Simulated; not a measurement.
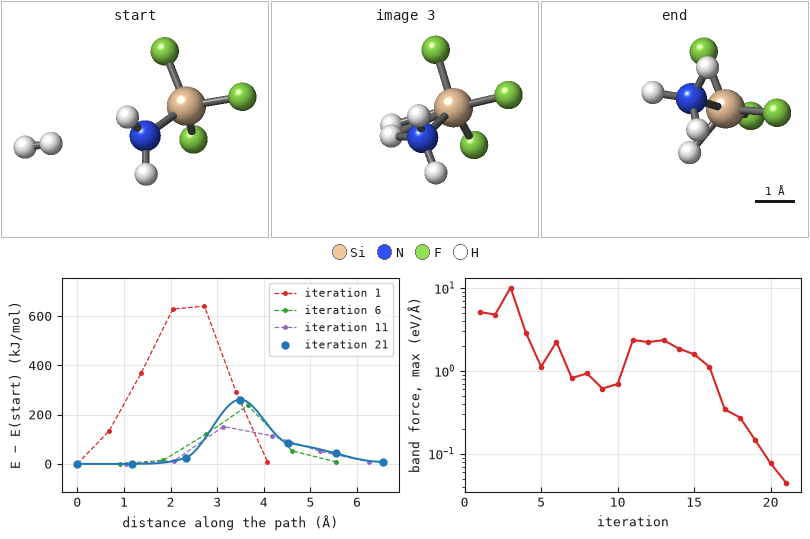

A nudged-elastic-band calculation for SiNH₄F₃, made up of SiNH2F3 and H$_{2}$. Images are numbered from 0 (start) to 6 (end). The plot follows the band through its iterations. Style: ball-and-stick. Shown from a free direction.

Method: RHF/def2-SVP.

Input file:
```yaml
crystal:
  periodic: [false, false, false]
  atoms:
    - {symbol: Si, position_ang: [-0.703427, 0.092825, -1.017082]}
    - {symbol: N, position_ang: [0.548773, 0.712476, -0.094938]}
    - {symbol: F, position_ang: [-0.347375, -1.372893, -1.465852]}
    - {symbol: F, position_ang: [-1.037825, 0.880154, -2.343236]}
    - {symbol: F, position_ang: [-2.029193, 0.096541, -0.169248]}
    - {symbol: H, position_ang: [0.754932, -1.038443, 2.154143]}
    - {symbol: H, position_ang: [0.878720, -1.441650, 2.771100]}
    - {symbol: H, position_ang: [1.512668, 0.559715, -0.337793]}
    - {symbol: H, position_ang: [0.422627, 1.511274, 0.502906]}
basis:
  gaussian: {orbitals: def2-SVP}
hamiltonian: {xc: hf}
neb:
  images: 5
  climbing: true
  max_iterations: 25
  initial_path: idpp
  final_atoms:
    - {symbol: Si, position_ang: [-0.561134, -0.745419, -0.359001]}
    - {symbol: N, position_ang: [0.714416, 0.858324, 0.455281]}
    - {symbol: F, position_ang: [-1.497765, -1.906330, -0.957143]}
    - {symbol: F, position_ang: [-0.234629, 0.023957, -1.722534]}
    - {symbol: F, position_ang: [-1.641718, -0.022801, 0.572566]}
    - {symbol: H, position_ang: [0.789563, 0.796462, 1.464606]}
    - {symbol: H, position_ang: [0.473658, -1.589703, 0.258575]}
    - {symbol: H, position_ang: [1.648326, 0.825786, 0.061597]}
    - {symbol: H, position_ang: [0.309184, 1.759723, 0.226054]}
```

Command:
```bash
dft run in.yaml --threads 4 --pin off --events-out ev --progress --plain --max-ram 9574MiB
```

### Did the band converge, and can the barrier be trusted?

The run is converged, with reservations. The band converged in 21 iterations. The largest component of the band force went from 5.1 to 0.045 eV/Å. The climbing image converged on the top of the path. The largest force component is 0.40 eV/Å at the start and 0.62 eV/Å at the end; unless such forces sit on atoms held in place, that end is no minimum, and the barrier measured from it can be far off. The first iteration put the highest image at 640.4 kJ/mol. The highest point, image 3, lies 261.3 kJ/mol above the start and 253.0 kJ/mol above the end; the end is at +8.3 kJ/mol relative to the start.

Limits of the set-up: the start holds two separate molecules, 2.9 Å apart at their closest, whose relative position is a soft coordinate and is computed without a dispersion correction; Hartree-Fock leaves out electron correlation.

Cost: 95 s on 4 threads of Intel Xeon Platinum 8259CL @ 2.50GHz (shared host).
